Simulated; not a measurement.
# CdSi2: one candidate of a structure search, part 3 of 3

The task: take a trial cell of CdSi2 to zero force and stress.

DFT PBE, scalar-relativistic, plane waves, PAW. Earlier steps stand in the parts before.

## 4. Final relaxation

The end of the coarse run is made exact in the group found at a tolerance of 0.06 Å and reduced to its primitive cell.

input.yaml

```yaml
crystal:
  lattice:
    - [-1.7642404743, 1.7642404743, 4.7893645394]
    - [1.7642404743, -1.7642404743, 4.7893645394]
    - [1.7642404743, 1.7642404743, -4.7893645394]
  atoms:
    - { symbol: Cd, position: [0.0, 0.0, 0.0] }
    - { symbol: Si, position: [0.75, 0.25, 0.5] }
    - { symbol: Si, position: [0.25, 0.75, 0.5] }
basis:
  ecutwfc: 420
kpoints:
  mp_grid: { grid: [18, 18, 18] }
hamiltonian:
  xc: pbe
scf:
  occupations: { method: gaussian, width: 0.1 }
output:
  forces: true
  stress: true
  eigenvalues: true
relax:
  adjacent_minimum: "off"
  f_tol: 0.01
  max_steps: 80
  cell: { stress_tol: 0.05 }
```

Started as:

```console
dft run input.yaml --threads 1 --pin off --max-ram 2560MiB --backend cpu --events-out ev --progress --plain --runs-dir out
```

Output:

```text
Warning: RAYON_NUM_THREADS=1 ignored (pool sized by the plan → 1); use --threads N
basis.fft_grid_basis auto: the FFT boxes are laid along the combinations [[1, 0, 1], [0, 1, 1], [0, 0, 1]] of the cell's own vectors, 3.528, 3.528 and 5.400 Å long. The dense box has 24×24×40 points. Along the cell's own vectors, as sized, it would have 40×40×40, 2.78 times as many. Of the 16 symmetry operations that the crystal satisfies within crystal.symmetry.tolerance (time reversal apart; of a slab, those that keep its plane) the dense box along the cell's own vectors carries 16, and the one as laid loses 12 of those. basis.fft_grid_basis: typed keeps the cell's own vectors: state it where this run's energies or levels are differenced outside the engine with another run's, or held beside a run that keeps those vectors.
Engine: dft, aarch64-unknown-linux-gnu
Pseudopotentials: kind: paw
Pseudopotential: Cd, paw, valence charge 20, recommended cutoff 420 eV (normal), Cd.paw
Pseudopotential: Si, paw, valence charge 4, recommended cutoff 420 eV (normal), Si.paw
Functional definition: PBE
  parameter kappa = 0.804
  parameter beta = 0.06672455060314922
  exchange = pbe_x(kappa = kappa, mu = beta*pi^2/3)
  correlation = pbe_c(beta = beta)
Crystal: 3 atoms, lattice volume = 59.628 Å³
Basis set: ecut = 420 eV, 1161 PW (Γ), FFT grids on a1+a3, a2+a3, a3, exchange–correlation on 48×48×80 points (8 copies of the dense FFT grid, shifted against one another)
Bands: 18, of which v1, the nominal top of the filled ones, is band 14 counted from 1 (13 counted from 0)
Symmetry: 16 space group operations
Space group: I4/mmm (ITA 139), of the structure as read, at distance tolerance 3.9e-5 Å
k-points: 480 of 5832
Non-local potential: Cd, projectors of the file, l = 0: 3, l = 1: 2, l = 2: 2, l = 3: 1
Non-local potential: Si, projectors of the file, l = 0: 2, l = 1: 2, l = 2: 2
PAW form: soft (Blöchl's): semilocal exchange-correlation on the pseudo side does not see the compensation charge
PAW one-centre angular grid: Cd, 590 points (default); XC on 64 Gauss nodes
PAW one-centre angular grid: Si, 110 points (default); XC on 64 Gauss nodes
Initial density: superposition of atomic densities (neutral atoms: chi_scale 0, normalization atom), corrected by the library's trained network
Initial wavefunctions: pseudopotential atomic-orbital guess
Functional: x = pbe(κ = 0.804, μ = 0.2195149727645171), c = pbe(β = 0.06672455060314922)
SCF iter   1: F=—  HF=-9524.924027 eV  |F-HF|=—  |Δ(HF+E_count)|=         —  Δρ=2.27e-3  dr2=1.04e-2  ethr=1.77e-3  ⟨swp⟩=5.4  Hψ=42247  notcnv=0
preconditioner: auto → Kerker (q_TF=auto, 2.405 Å⁻¹)  [metal: Δε(μ)=0.009 eV  Ē_g=9.744 eV  σ=0.100 eV  W_gap=0.05  n_scr=10 (ndim 8)  ℏωp=21.5 eV  f_vac=0.008  D(μ)=1.28/eV (n_scr^D=10)]
SCF iter   2: F=—  HF=-9524.923556 eV  |F-HF|=—  |Δ(HF+E_count)|=   4.71e-4  Δρ=1.51e-3  dr2=4.78e-3  ethr=3.72e-5  ⟨swp⟩=1.2  Hψ=12608  notcnv=0
SCF iter   3: F=—  HF=-9524.922870 eV  |F-HF|=—  |Δ(HF+E_count)|=   6.86e-4  Δρ=3.22e-4  dr2=1.19e-4  ethr=1.71e-5  ⟨swp⟩=2.0  Hψ=10563  notcnv=0
SCF iter   4: F=—  HF=-9524.922919 eV  |F-HF|=—  |Δ(HF+E_count)|=   4.91e-5  Δρ=1.15e-4  dr2=1.36e-5  ethr=4.26e-7  ⟨swp⟩=2.2  Hψ=11087  notcnv=0
SCF iter   5: F=—  HF=-9524.922950 eV  |F-HF|=—  |Δ(HF+E_count)|=   3.07e-5  Δρ=2.99e-5  dr2=9.37e-7  ethr=4.86e-8  ⟨swp⟩=2.4  Hψ=12399  notcnv=0
SCF iter   6: F=-9524.922951 eV  HF=-9524.922951 eV  |F-HF|=5.57e-9  |Δ(HF+E_count)|=   6.93e-7  Δρ=1.03e-5  dr2=5.71e-8  ethr=3.57e-10  ⟨swp⟩=7.1  Hψ=40775  notcnv=0
SCF 1 converged in 6 iterations: F = -9524.922951 eV  dr2 = 5.71e-8
relax step   1: F+E_penalty+E_count = -9524.92295074 eV  Δ(F+E_penalty+E_count) = +0.000e0 eV  max|allowed force component| = 5.259e-31 eV/Å  Δτ_max = 0.0000 Å  P = -0.508 GPa  Ω = 59.628 Å³  (6 SCF iters, dr2 threshold 1.00e-7 eV, accepted)
Crystal: 3 atoms, lattice volume = 59.560 Å³
Basis set: ecut = 420 eV, 1129 PW (Γ), FFT grids on a1+a3, a2+a3, a3, exchange–correlation on 48×48×80 points (8 copies of the dense FFT grid, shifted against one another)
Initial density: handed on by an earlier stage of this run
Initial wavefunctions: those handed on with the density
iter 1 solved again at ethr=1.13e-6 eV; its pass at ethr=3.10e-3 eV (dr2=3.18e-4 eV) is discarded
SCF iter   1: F=—  HF=-9524.929319 eV  |F-HF|=—  |Δ(HF+E_count)|=         —  Δρ=7.25e-4  dr2=3.11e-4  ethr=1.13e-6  ⟨swp⟩=2.1  Hψ=54841  notcnv=0
preconditioner: auto → Kerker (q_TF=auto, 2.406 Å⁻¹)  [metal: Δε(μ)=0.006 eV  Ē_g=9.731 eV  σ=0.100 eV  W_gap=0.04  n_scr=10 (ndim 8)  ℏωp=21.5 eV  f_vac=0.001  D(μ)=1.26/eV (n_scr^D=10)]
SCF iter   2: F=—  HF=-9524.929266 eV  |F-HF|=—  |Δ(HF+E_count)|=   5.24e-5  Δρ=4.36e-4  dr2=1.14e-4  ethr=1.11e-6  ⟨swp⟩=1.0  Hψ=8640  notcnv=0
SCF iter   3: F=—  HF=-9524.929251 eV  |F-HF|=—  |Δ(HF+E_count)|=   1.48e-5  Δρ=5.25e-5  dr2=1.83e-6  ethr=4.09e-7  ⟨swp⟩=2.3  Hψ=12370  notcnv=0
SCF iter   4: F=—  HF=-9524.929251 eV  |F-HF|=—  |Δ(HF+E_count)|=   3.14e-8  Δρ=2.23e-5  dr2=3.23e-7  ethr=1.07e-9  ⟨swp⟩=5.8  Hψ=39806  notcnv=0
SCF iter   5: F=-9524.929252 eV  HF=-9524.929251 eV  |F-HF|=1.02e-8  |Δ(HF+E_count)|=   1.10e-7  Δρ=6.69e-6  dr2=3.94e-8  ethr=1.07e-9  ⟨swp⟩=4.3  Hψ=30795  notcnv=0
SCF 2 converged in 5 iterations: F = -9524.929252 eV  dr2 = 3.94e-8
relax step   2: F+E_penalty+E_count = -9524.92925151 eV  Δ(F+E_penalty+E_count) = -6.301e-3 eV  max|allowed force component| = 1.156e-17 eV/Å  Δτ_max = 0.0000 Å  P = -0.246 GPa  Ω = 59.560 Å³  energy of the carried Pulay correction = +9.376e-6 eV  (5 SCF iters, dr2 threshold 3.00e-7 eV, accepted)
Crystal: 3 atoms, lattice volume = 59.715 Å³
iter 1 solved again at ethr=2.87e-6 eV; its pass at ethr=3.10e-3 eV (dr2=8.02e-4 eV) is discarded
SCF iter   1: F=—  HF=-9524.932561 eV  |F-HF|=—  |Δ(HF+E_count)|=         —  Δρ=1.17e-3  dr2=8.24e-4  ethr=2.87e-6  ⟨swp⟩=1.3  Hψ=51864  notcnv=0
preconditioner: auto → Kerker (q_TF=auto, 2.405 Å⁻¹)  [metal: Δε(μ)=0.005 eV  Ē_g=9.730 eV  σ=0.100 eV  W_gap=0.03  n_scr=10 (ndim 8)  ℏωp=21.5 eV  f_vac=0.001  D(μ)=1.19/eV (n_scr^D=2)]
SCF iter   2: F=—  HF=-9524.932415 eV  |F-HF|=—  |Δ(HF+E_count)|=   1.46e-4  Δρ=6.89e-4  dr2=2.86e-4  ethr=2.87e-6  ⟨swp⟩=1.0  Hψ=8640  notcnv=0
SCF iter   3: F=—  HF=-9524.932354 eV  |F-HF|=—  |Δ(HF+E_count)|=   6.15e-5  Δρ=1.20e-4  dr2=1.15e-5  ethr=1.02e-6  ⟨swp⟩=2.1  Hψ=13107  notcnv=0
SCF iter   4: F=—  HF=-9524.932353 eV  |F-HF|=—  |Δ(HF+E_count)|=   1.02e-6  Δρ=4.15e-5  dr2=1.57e-6  ethr=4.12e-8  ⟨swp⟩=2.1  Hψ=12961  notcnv=0
SCF iter   5: F=-9524.932353 eV  HF=-9524.932353 eV  |F-HF|=2.44e-8  |Δ(HF+E_count)|=   4.54e-7  Δρ=1.43e-5  dr2=2.03e-7  ethr=1.07e-9  ⟨swp⟩=5.7  Hψ=39151  notcnv=0
SCF 3 converged in 5 iterations: F = -9524.932353 eV  dr2 = 2.03e-7
relax step   3: F+E_penalty+E_count = -9524.93235306 eV  Δ(F+E_penalty+E_count) = -3.102e-3 eV  max|allowed force component| = 4.626e-18 eV/Å  Δτ_max = 0.0000 Å  P = -0.109 GPa  Ω = 59.715 Å³  energy of the carried Pulay correction = -3.753e-5 eV  (5 SCF iters, dr2 threshold 3.00e-7 eV, accepted)
Crystal: 3 atoms, lattice volume = 59.449 Å³
iter 1 solved again at ethr=4.43e-7 eV; its pass at ethr=3.10e-3 eV (dr2=1.24e-4 eV) is discarded
SCF iter   1: F=—  HF=-9524.932453 eV  |F-HF|=—  |Δ(HF+E_count)|=         —  Δρ=2.89e-4  dr2=1.56e-4  ethr=4.43e-7  ⟨swp⟩=2.0  Hψ=49817  notcnv=0
preconditioner: auto → Kerker (q_TF=auto, 2.407 Å⁻¹)  [metal: Δε(μ)=0.003 eV  Ē_g=9.729 eV  σ=0.100 eV  W_gap=0.02  n_scr=10 (ndim 8)  ℏωp=21.5 eV  f_vac=0.000  D(μ)=1.21/eV (n_scr^D=10)]
SCF iter   2: F=—  HF=-9524.932429 eV  |F-HF|=—  |Δ(HF+E_count)|=   2.31e-5  Δρ=1.49e-4  dr2=5.45e-5  ethr=4.43e-7  ⟨swp⟩=1.4  Hψ=9863  notcnv=0
SCF iter   3: F=—  HF=-9524.932422 eV  |F-HF|=—  |Δ(HF+E_count)|=   7.63e-6  Δρ=5.05e-5  dr2=4.42e-6  ethr=1.95e-7  ⟨swp⟩=2.0  Hψ=9943  notcnv=0
SCF iter   4: F=—  HF=-9524.932421 eV  |F-HF|=—  |Δ(HF+E_count)|=   1.11e-6  Δρ=1.65e-5  dr2=2.68e-7  ethr=1.58e-8  ⟨swp⟩=2.1  Hψ=12667  notcnv=0
SCF iter   5: F=-9524.932421 eV  HF=-9524.932421 eV  |F-HF|=1.03e-8  |Δ(HF+E_count)|=   2.68e-9  Δρ=5.99e-6  dr2=2.78e-8  ethr=2.83e-10  ⟨swp⟩=4.6  Hψ=31565  notcnv=0
SCF 4 converged in 5 iterations: F = -9524.932421 eV  dr2 = 2.78e-8
relax step   4: F+E_penalty+E_count = -9524.93242077 eV  Δ(F+E_penalty+E_count) = -6.771e-5 eV  max|allowed force component| = 1.619e-17 eV/Å  Δτ_max = 0.0000 Å  P = +0.157 GPa  Ω = 59.449 Å³  energy of the carried Pulay correction = +2.558e-5 eV  (5 SCF iters, dr2 threshold 7.93e-8 eV, accepted)
Crystal: 3 atoms, lattice volume = 59.587 Å³
iter 1 solved again at ethr=1.25e-7 eV; its pass at ethr=3.10e-3 eV (dr2=3.51e-5 eV) is discarded
SCF iter   1: F=—  HF=-9524.932455 eV  |F-HF|=—  |Δ(HF+E_count)|=         —  Δρ=1.49e-4  dr2=4.29e-5  ethr=1.25e-7  ⟨swp⟩=2.0  Hψ=49839  notcnv=0
preconditioner: auto → Kerker (q_TF=auto, 2.406 Å⁻¹)  [metal: Δε(μ)=0.003 eV  Ē_g=9.729 eV  σ=0.100 eV  W_gap=0.02  n_scr=10 (ndim 8)  ℏωp=21.5 eV  f_vac=0.000  D(μ)=1.21/eV (n_scr^D=10)]
SCF iter   2: F=—  HF=-9524.932461 eV  |F-HF|=—  |Δ(HF+E_count)|=   6.04e-6  Δρ=8.07e-5  dr2=1.56e-5  ethr=1.25e-7  ⟨swp⟩=1.0  Hψ=8660  notcnv=0
SCF iter   3: F=—  HF=-9524.932456 eV  |F-HF|=—  |Δ(HF+E_count)|=   4.33e-6  Δρ=2.45e-5  dr2=9.35e-7  ethr=5.59e-8  ⟨swp⟩=2.0  Hψ=10173  notcnv=0
SCF iter   4: F=-9524.932456 eV  HF=-9524.932456 eV  |F-HF|=1.27e-8  |Δ(HF+E_count)|=   2.53e-7  Δρ=8.36e-6  dr2=6.62e-8  ethr=2.47e-10  ⟨swp⟩=3.2  Hψ=34993  notcnv=0
SCF 5 converged in 4 iterations: F = -9524.932456 eV  dr2 = 6.62e-8
relax step   5: F+E_penalty+E_count = -9524.93245610 eV  Δ(F+E_penalty+E_count) = -3.533e-5 eV  max|allowed force component| = 8.095e-18 eV/Å  Δτ_max = 0.0000 Å  P = +0.002 GPa  Ω = 59.587 Å³  energy of the carried Pulay correction = -6.728e-6 eV  (4 SCF iters, dr2 threshold 6.91e-8 eV, accepted)
Initial wavefunctions: pseudopotential atomic-orbital guess (no wavefunctions were taken with the density)
iter 1 solved again at ethr=4.93e-8 eV; its pass at ethr=3.10e-3 eV (dr2=1.38e-5 eV) is discarded
SCF iter   1: F=—  HF=-9524.932466 eV  |F-HF|=—  |Δ(HF+E_count)|=         —  Δρ=3.96e-5  dr2=1.94e-7  ethr=4.93e-8  ⟨swp⟩=3.1  Hψ=67007  notcnv=0
preconditioner: auto → Kerker (q_TF=auto, 2.406 Å⁻¹)  [metal: Δε(μ)=0.001 eV  Ē_g=9.726 eV  σ=0.100 eV  W_gap=0.01  n_scr=10 (ndim 8)  ℏωp=21.5 eV  f_vac=0.000  D(μ)=1.21/eV (n_scr^D=10)]
SCF iter   2: F=—  HF=-9524.932483 eV  |F-HF|=—  |Δ(HF+E_count)|=   1.68e-5  Δρ=2.10e-5  dr2=7.23e-8  ethr=6.93e-10  ⟨swp⟩=2.6  Hψ=13358  notcnv=0
SCF iter   3: F=—  HF=-9524.932483 eV  |F-HF|=—  |Δ(HF+E_count)|=   1.52e-7  Δρ=2.14e-6  dr2=6.95e-9  ethr=2.58e-10  ⟨swp⟩=2.1  Hψ=12810  notcnv=0
SCF iter   4: F=—  HF=-9524.932483 eV  |F-HF|=—  |Δ(HF+E_count)|=   1.38e-9  Δρ=7.67e-7  dr2=6.64e-10  ethr=2.48e-11  ⟨swp⟩=2.0  Hψ=9739  notcnv=0
SCF iter   5: F=—  HF=-9524.932483 eV  |F-HF|=—  |Δ(HF+E_count)|=  3.11e-10  Δρ=2.45e-7  dr2=3.26e-11  ethr=2.37e-12  ⟨swp⟩=2.1  Hψ=10700  notcnv=0
SCF iter   6: F=-9524.932483 eV  HF=-9524.932483 eV  |F-HF|=0.00e0  |Δ(HF+E_count)|=  1.46e-11  Δρ=1.21e-7  dr2=6.16e-12  ethr=1.00e-12  ⟨swp⟩=5.4  Hψ=35945  notcnv=0
SCF 6 converged in 6 iterations: F = -9524.932483 eV  dr2 = 6.16e-12
relax step   6: F+E_penalty+E_count = -9524.93248286 eV  Δ(F+E_penalty+E_count) = -2.676e-5 eV  max|allowed force component| = 1.272e-17 eV/Å  Δτ_max = 0.0000 Å  P = +0.003 GPa  Ω = 59.587 Å³  stress off target by 8.17e-3 GPa  SCF on the basis re-selected at this cell (its energy is not comparable with the rows above)  (6 SCF iters)
basis re-selected at this cell: Δ(F+E_penalty+E_count) = -2.676e-5 eV, ΔP = +0.001 GPa vs the last step (what re-selecting the basis moved, of the pressure what is left beyond the Pulay correction that the steps carried, after the strain that the cell walked since its last selection, with what the two solves' SCF thresholds leave and, on support functions, any second-order correction that the steps lacked; it is no measure of the basis error at this ecutwfc). This SCF's stress stands 8.17e-3 GPa from its target on what of the cell is left free (relax.cell.stress_tol is 5.00e-2 GPa) and its largest allowed force component is 1.27e-17 eV/Å (relax.f_tol is 1.00e-2 eV/Å): within both
SCF converged after 6 iterations
Free energy (F): -9524.932483 eV
Harris-Foulkes:  -9524.932483 eV  (|F-HF|=0.00e0)
Internal energy: -9524.926423 eV  (E = F + TS)
E sigma→0 (E₀):  -9524.929453 eV
Entropy (-TS):   -0.006060 eV (-2.020 meV/atom)
Fermi energy:    9.729716 eV
--- Per-component energies (eV) ---
  E_band       = -450.434397
  E_kinetic    = 584.807972
  E_local      = -3998.239615  (includes V_loc(G=0)·N_el)
  E_nonlocal   = 83.813553
  E_hartree    = 1869.035899
  E_xc         = -287.350477
  E_vxc        = -315.431276  (∫ρ·V_xc dr)
  E_paw        = -5107.386758  (= ΣΔE_a)
  E_vpaw       = -543.456734  (= ΣTr[D̂ρ^β])
  E_aug_tail   = 0.000026  (compensation charges beyond the density's cutoff)
  E_ewald      = -2669.607024
  E_smearing   = -0.006060  (= −TS)
  E_closure    = -0.000000  (closes the sum)
  Σ components = -9524.932483   (vs F -9524.932483, Δ=0.00e0)
--- Forces (eV/Å), atoms counted from 1 ---
  atom   1  Cd     0.00000000     0.00000000     0.00000000
  atom   2  Si     0.00000000     0.00000000     0.00000000
  atom   3  Si     0.00000000     0.00000000     0.00000000
  max |Σ_I F_I| component: 3.82e-17 eV/Å
--- Stress (GPa, compression-positive) ---
        0.000491       0.000000      -0.000000
        0.000000       0.000491      -0.000000
        0.000000       0.000000       0.008165
  P = ⅓ Tr σ = 0.0030 GPa (0.030 kbar)
--- Band table (eV; the first three rows and the last of 480) ---
  k-point 0: bands = ["-92.9873", "-54.0424", "-54.0408", "-54.0408", "-2.5306", "0.8002", "1.0527", "1.1105", "1.1105", "1.3313", "5.3243", "6.7617", "8.4217", "8.4217", "9.7435", "12.1284", "14.1835", "14.9362"]
  k-point 1: bands = ["-92.9873", "-54.0424", "-54.0410", "-54.0409", "-2.4591", "0.8164", "1.0653", "1.0977", "1.0980", "1.3226", "5.4037", "6.8272", "7.8029", "8.1085", "10.4840", "12.5871", "13.2908", "14.5890"]
  k-point 2: bands = ["-92.9873", "-54.0423", "-54.0413", "-54.0413", "-2.2454", "0.8642", "1.0609", "1.0637", "1.1008", "1.2978", "5.6235", "6.9098", "7.0250", "7.4606", "11.7396", "12.2110", "13.6840", "13.8161"]
  k-point 479: bands = ["-92.9873", "-54.0424", "-54.0408", "-54.0408", "-2.1397", "0.7849", "0.9125", "1.1495", "1.1495", "1.3325", "2.6916", "8.0287", "8.0287", "9.8269", "12.0927", "13.5850", "13.7406", "14.3725"]
--- Relaxed structure (5 steps of the walk, 5 accepted, 1 SCFs on fresh bases) ---
  F+E_penalty+E_count = -9524.93248286 eV   max|allowed force component| = 1.272e-17 eV/Å   (the final SCF, on the basis selected at the relaxed cell)
  cell:  # Å, volume = 59.5874 Å³
    - [-1.742735542995909, 1.742735542995909, 4.9049125527524255]
    - [1.742735542995909, -1.742735542995909, 4.9049125527524255]
    - [1.742735542995909, 1.742735542995909, -4.9049125527524255]
  atoms:
    - { symbol: Cd, position: [1.4812909720245195e-35, -2.239851348047601e-34, -2.0582117170964742e-34] }
    - { symbol: Si, position: [0.75, 0.25000000000000006, 0.5] }
    - { symbol: Si, position: [0.25000000000000006, 0.75, 0.5] }
```

Run time: 2 min. Hardware: 1 thread of Arm Neoverse V2, shared host; peak memory 0.68 GiB.

The steps of the relaxation:

```
step  E - E(step 1) (eV/cell)  largest force component (eV/Å)  pressure (GPa)  volume (Å³)
   1                   0.0000                          0.0000           -0.51        59.63
   2                  -0.0063                          0.0000           -0.25        59.56
   3                  -0.0094                          0.0000           -0.11        59.72
   4                  -0.0095                          0.0000            0.16        59.45
   5                  -0.0095                          0.0000            0.00        59.59
   6                  -0.0095                          0.0000            0.00        59.59
```

Step 1 is the start. Step 6 repeats the geometry before it on a plane-wave basis chosen anew for that cell, so its energy need not be comparable with the rows above.

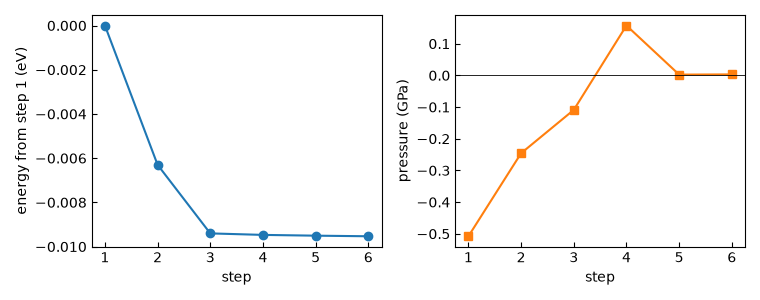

Energy and pressure along the relaxation.

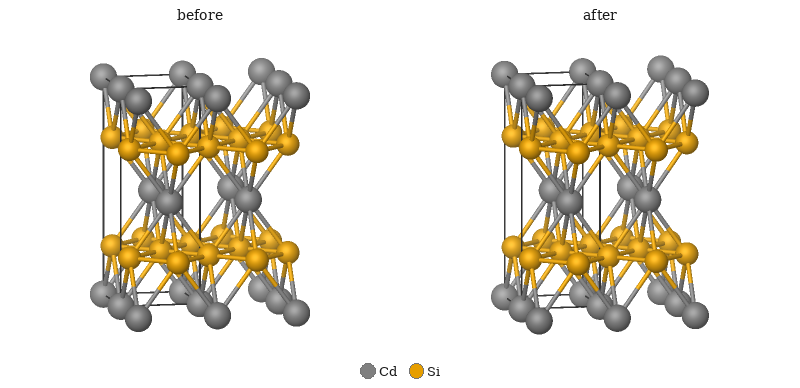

The structure before (left) and after (right) the relaxation, drawn at the same scale.

Lengths and angles in the start's conventional setting:

|  | before | after | change |
| --- | --- | --- | --- |
| a (Å) | 3.528 | 3.485 | -1.2 % |
| b (Å) | 3.528 | 3.485 | -1.2 % |
| c (Å) | 9.579 | 9.810 | +2.4 % |
| volume (Å³/atom) | 19.88 | 19.86 | -0.1 % |
| shortest distance (Å) | 2.495 | 2.465 | -1.2 % |
| space group (0.01 Å) | I4/mmm | I4/mmm | same |

The run keeps the 16 symmetry operations of the start, so it could not have lowered the symmetry.

## 5. Changing settings: ecutwfc 700 eV, accuracy low

input.yaml

```yaml
crystal:
  lattice:
    - [-1.742735543, 1.742735543, 4.9049125528]
    - [1.742735543, -1.742735543, 4.9049125528]
    - [1.742735543, 1.742735543, -4.9049125528]
  atoms:
    - { symbol: Cd, position: [0.0, 0.0, 0.0] }
    - { symbol: Si, position: [0.75, 0.25, 0.5] }
    - { symbol: Si, position: [0.25, 0.75, 0.5] }
basis:
  ecutwfc: "700 eV"
kpoints:
  mp_grid: { grid: [18, 18, 18] }
hamiltonian:
  xc: pbe
scf:
  occupations: { method: gaussian, width: 0.1 }
output:
  forces: true
  eigenvalues: true
  stress: true
accuracy: low
```

Started as:

```console
dft run input.yaml --threads 1 --pin off --max-ram 2560MiB --backend cpu --events-out ev --progress --plain --runs-dir out
```

Output (excerpt; [...] marks lines left out):

```text
Warning: RAYON_NUM_THREADS=1 ignored (pool sized by the plan → 1); use --threads N
[...]
[... 4 set-up lines as earlier in the session ...]
[...]
Crystal: 3 atoms, lattice volume = 59.587 Å³
[...]
  atom   3  Si     0.00000000    -0.00000000     0.00000000
[...]
--- Stress (GPa, compression-positive) ---
       -0.002009      -0.000000       0.000000
       -0.000000      -0.002009      -0.000000
        0.000000      -0.000000       0.005446
  P = ⅓ Tr σ = 0.0005 GPa (0.005 kbar)
--- Band table (eV; the first three rows and the last of 480) ---
  k-point 0: bands = ["-92.9923", "-54.0456", "-54.0440", "-54.0440", "-2.5308", "0.7993", "1.0517", "1.1095", "1.1095", "1.3303", "5.3240", "6.7617", "8.4215", "8.4215", "9.7434", "12.1281", "14.1832", "14.9358"]
[...]
```

Run time: 40 s. Hardware: 1 thread of Arm Neoverse V2, shared host; peak memory 0.99 GiB.

| run | ending | energy change | pressure (GPa) | gap (eV) | force (eV/Å) | cycles | time |
| --- | --- | --- | --- | --- | --- | --- | --- |
| step 4 | converged | 0 | 0.0 | 0.00 | 0.00 | - | 2 min |
| variant | converged | -0.9 meV/atom | 0.0 | 0.00 | 0.00 | 7 | 40 s |

Changing the cutoff and accuracy level moves the energy by -0.9 meV/atom.

## 6. Summary of results

This closing draws on all 3 parts. Changes of volume or cell count from the first structure of part 1.

| quantity | value |
| --- | --- |
| symmetry at the end (tolerance 0.05 Å) | space group I4/mmm (No. 139) |
| conventional cell | a = 3.485 Å, b = 3.485 Å, c = 9.810 Å, α = 90.00°, β = 90.00°, γ = 90.00° |
| volume | 19.86 Å³/atom |
| energy over the elements | +0.38 eV/atom |
| gap on the mesh | none (metal) |

What this shows: The space group I4/mmm (No. 139) is kept, and the volume per atom grows by 11.7 % from the first guess. The formation energy is positive, so the separate elements lie lower. No finished test with a distortion of lower symmetry is shown, so the end may be a saddle point.
